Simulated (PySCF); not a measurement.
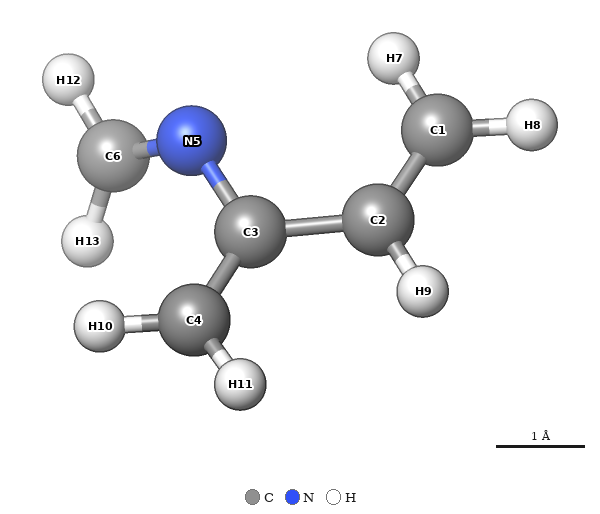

Figure 1. The structure (ball-and-stick view, seen at a tilt; atoms are numbered from 1 in the order of the input). Bond lengths as drawn: C–C 1.33 to 1.46 Å, C–H 1.08 to 1.09 Å and C–N 1.25 to 1.39 Å.

**Excited-state calculation of C$_{5}$H$_{7}$N**

C$_{5}$H$_{7}$N, SMILES C=CC(=C)N=C, computed with TDDFT LC-wPBE/3-21G, vertical, gas phase, core orbitals frozen in the response (PySCF 2.14.0).

The geometry comes from this level: GFN2-xTB. It belongs to a series of runs on one base structure; here: LC-wPBE/3-21G; 3 states; conv 1e-07.

## The input
```
{"job": {"kind": "uv", "xc": "LC-wPBE", "basis": "3-21G", "nstates": 3, "ntriplets": 2, "tda": false, "scf": {"conv": 1e-07}}, "charge": 0, "multiplicity": 1}
C      2.128180     0.290608     0.424313
C      1.291919    -0.215814    -0.472438
C     -0.148038    -0.342083    -0.273444
C     -0.935813    -0.949098    -1.171802
N     -0.629664     0.092146     0.951924
C     -1.634574     0.828295     1.079303
H      1.776500     0.634629     1.382191
H      3.185303     0.364487     0.234342
H      1.650897    -0.566144    -1.430659
H     -1.991089    -1.074581    -1.000045
H     -0.529330    -1.389732    -2.064688
H     -1.972037     1.067961     2.078003
H     -2.196640     1.259812     0.245271
```

The first line tells a small driver script what to run in PySCF; the rest is the geometry in Å.

Launched with:
```bash
OMP_NUM_THREADS=1 python <driver script> task.json out
```

## What the program printed
```
final grid: 104640 points
cycle   1  E = -247.8170910822  dE =  1.015e+00  |g| = 3.344e-01  |ddm| = 3.587e+00
cycle   2  E = -247.8376660817  dE = -2.057e-02  |g| = 2.838e-01  |ddm| = 5.683e-01
cycle   3  E = -247.8535806223  dE = -1.591e-02  |g| = 4.971e-02  |ddm| = 2.402e-01
cycle   4  E = -247.8542322961  dE = -6.517e-04  |g| = 2.550e-02  |ddm| = 7.563e-02
cycle   5  E = -247.8543922474  dE = -1.600e-04  |g| = 5.151e-03  |ddm| = 3.219e-02
cycle   6  E = -247.8544026805  dE = -1.043e-05  |g| = 1.909e-03  |ddm| = 9.426e-03
cycle   7  E = -247.8544042233  dE = -1.543e-06  |g| = 5.042e-04  |ddm| = 3.378e-03
cycle   8  E = -247.8544043815  dE = -1.582e-07  |g| = 1.615e-04  |ddm| = 1.395e-03
cycle   9  E = -247.8544043935  dE = -1.203e-08  |g| = 6.219e-05  |ddm| = 2.947e-04
converged SCF energy = -247.8544043935

Static polarisability (au): isotropic 53.762, principal 21.666 62.755 76.866

Singlet excitations
state   eV       nm        f      main configurations
  1   4.4868    276.3   0.02571   H->L 0.34, H-1->L 0.28, H->L+1 0.21
  2   6.3159    196.3   0.40814   H->L 0.65, H-1->L 0.15, H-1->L+1 0.09
  3   6.3735    194.5   0.00770   H->L+1 0.53, H-1->L 0.42

Triplet excitations (Tamm-Dancoff, eV): 3.0591 3.7847
```

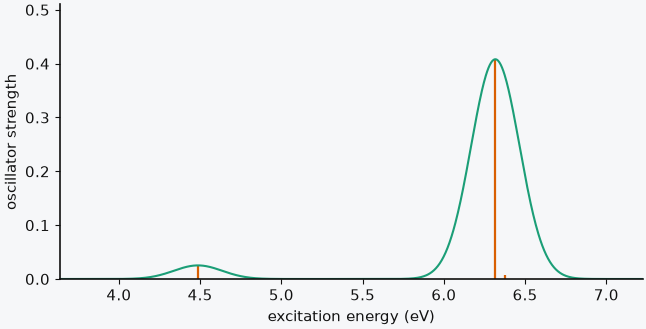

Figure 2. Computed excitations as sticks (degenerate states added up, dark ones marked on the axis), with a Gaussian envelope of 0.35 eV full width at half maximum, scaled to the tallest. Of the 3 states the lowest lies at 4.49 eV (f = 0.026); the strongest line is at 6.32 eV, or 196 nm (f = 0.408).

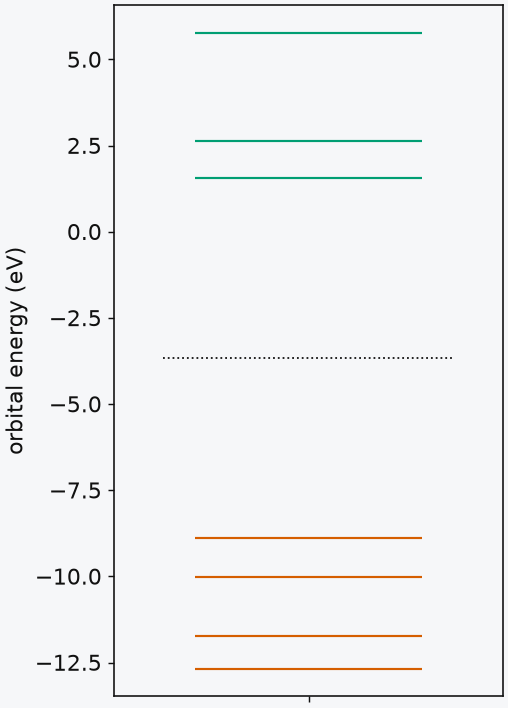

Figure 3. Orbital energies near the frontier; the dotted line parts filled from empty levels, and levels within 0.02 eV of each other stand side by side. Highest filled −8.87 eV, lowest empty 1.56 eV, 10.43 eV apart.

## Key numbers

```csv
quantity,value
outcome,converged
total energy,−247.854404 hartree
HOMO,−8.87 eV
LUMO,1.56 eV
dipole moment,1.42 D
mean polarisability,53.76 a.u.
lowest singlet excitation,4.49 eV
hardware,"1 CPU thread, shared host"
wall time,5.3 s
peak memory,0.44 GiB
```

Settings chosen away from the usual ones: LC-wPBE/3-21G; 3 states; conv 1e-07.

Hardware: one thread of Arm Neoverse V2. The machine was shared with other jobs.
